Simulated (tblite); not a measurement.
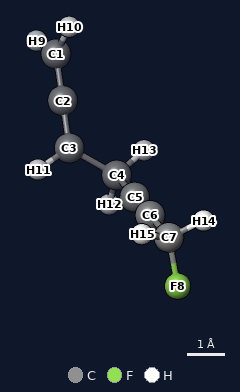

This is the input geometry for a relaxation of C7H7F. A ball-and-stick model, seen from a free direction.

The calculation used GFN2-xTB geometry optimisation, gas phase (tblite).

```xyz
15

C    -3.0581    1.9501    0.7151
C    -2.2982    0.9814    0.3423
C    -1.5083   -0.0068   -0.0072
C    -0.4986    0.0723   -1.1143
C     0.8402   -0.1921   -0.5509
C     1.9346   -0.4034   -0.1207
C     3.2746   -0.6567    0.4171
F     3.8622   -1.6370   -0.3149
H    -4.0962    1.9856    0.3959
H    -2.6964    2.7459    1.3562
H    -1.6331   -0.9612    0.4918
H    -0.7442   -0.6895   -1.8639
H    -0.5242    1.0443   -1.5901
H     3.9138    0.2269    0.3609
H     3.2274   -0.9915    1.4607
```

> Predict the outcome.

The atom that moves furthest after the best rigid fit is H9 (0.18 Å). Largest moves by element: H 0.18 Å, C 0.05 Å, F 0.01 Å. Near-neighbour distances that change, for instance: C4–C5 1.476 → 1.449 Å, C7–F8 1.357 → 1.380 Å, C6–C7 1.466 → 1.449 Å, C2–C3 1.312 → 1.296 Å. Among the angles between lasting bonds that change: C5–C6–C7 179.5° → 176.4°, C6–C7–F8 108.8° → 111.4°, C2–C3–H11 118.1° → 120.6°. The energy falls by 0.119 eV in 33 geometry steps. Cost: 0.3 s on 1 thread of Arm Neoverse N1, with other jobs on the host.

The structure at the end:

```xyz
15

C    -3.0479    1.9462    0.7024
C    -2.2731    0.9629    0.3748
C    -1.5041   -0.0188    0.0216
C    -0.5002    0.0632   -1.1039
C     0.8361   -0.1801   -0.5998
C     1.9136   -0.3734   -0.1098
C     3.2386   -0.6510    0.4063
F     3.8601   -1.6503   -0.3141
H    -4.0240    2.0717    0.2609
H    -2.7585    2.6760    1.4419
H    -1.5386   -0.9624    0.5499
H    -0.7309   -0.7000   -1.8550
H    -0.5416    1.0469   -1.5781
H     3.8809    0.2357    0.3349
H     3.1852   -0.9982    1.4460
```

The end point in the same view:

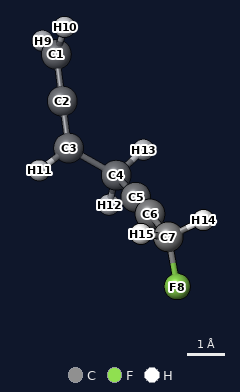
